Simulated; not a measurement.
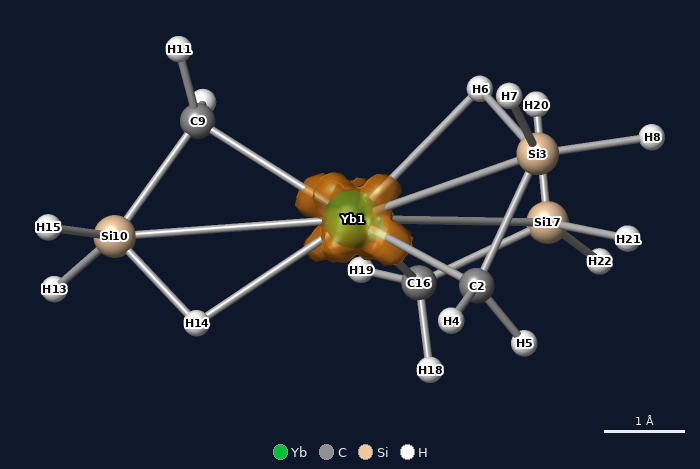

*C₃H₁₅Si₃Yb (Yb(CH2SiH3)3) (doublet). Isosurfaces of the spin density (α minus β) at +0.1 (orange) and −0.1 e/Å³ (purple), seen from one side.*

Geometry: r2SCAN-D4/def2-SVP.

These are results of UKS PBE0-D4/def2-TZVP, not measurements.

```yaml
atoms:
  - { symbol: Yb, position_ang: [0.0702, 0.4660, 0.2834] }
  - { symbol: C, position_ang: [2.3453, -0.2000, 0.5459] }
  - { symbol: Si, position_ang: [2.6437, 0.0904, -1.2446] }
  - { symbol: H, position_ang: [3.0299, 0.3320, 1.2261] }
  - { symbol: H, position_ang: [2.2812, -1.2672, 0.8249] }
  - { symbol: H, position_ang: [1.2258, 0.4087, -1.7971] }
  - { symbol: H, position_ang: [3.3993, 1.3468, -1.5325] }
  - { symbol: H, position_ang: [3.1064, -1.0137, -2.1351] }
  - { symbol: C, position_ang: [-1.6242, 2.1248, 0.0050] }
  - { symbol: Si, position_ang: [-1.6660, 2.4017, 1.8193] }
  - { symbol: H, position_ang: [-1.3921, 3.0199, -0.5957] }
  - { symbol: H, position_ang: [-2.5183, 1.6194, -0.3992] }
  - { symbol: H, position_ang: [-2.9008, 2.0570, 2.5846] }
  - { symbol: H, position_ang: [-0.6360, 1.3707, 2.3687] }
  - { symbol: H, position_ang: [-1.1023, 3.7030, 2.2876] }
  - { symbol: C, position_ang: [-1.0546, -1.5674, 0.3072] }
  - { symbol: Si, position_ang: [-0.6855, -2.6212, -1.1756] }
  - { symbol: H, position_ang: [-0.7537, -2.1195, 1.2220] }
  - { symbol: H, position_ang: [-2.1485, -1.3964, 0.3736] }
  - { symbol: H, position_ang: [-1.0939, -1.9159, -2.4405] }
  - { symbol: H, position_ang: [0.7972, -2.8560, -1.2937] }
  - { symbol: H, position_ang: [-1.3230, -3.9831, -1.2343] }
```

Question: Where is the unpaired spin?

Answer: The unpaired spin (1 electron) lies mostly on Yb1 (about 0.9), in electrons by Hirshfeld's partition. Only one sign reaches the isovalue.

Cost: the PBE0-D4/def2-TZVP single point behind this (22 atoms in its input) took 2.5 min (wall time) on 4 threads of Arm Neoverse V1. Command: `dft run in.yaml --threads 4 --pin off --events-out ev --progress --plain --max-ram 6963MiB`. The host was shared, so the time is rough. The program was a development build.
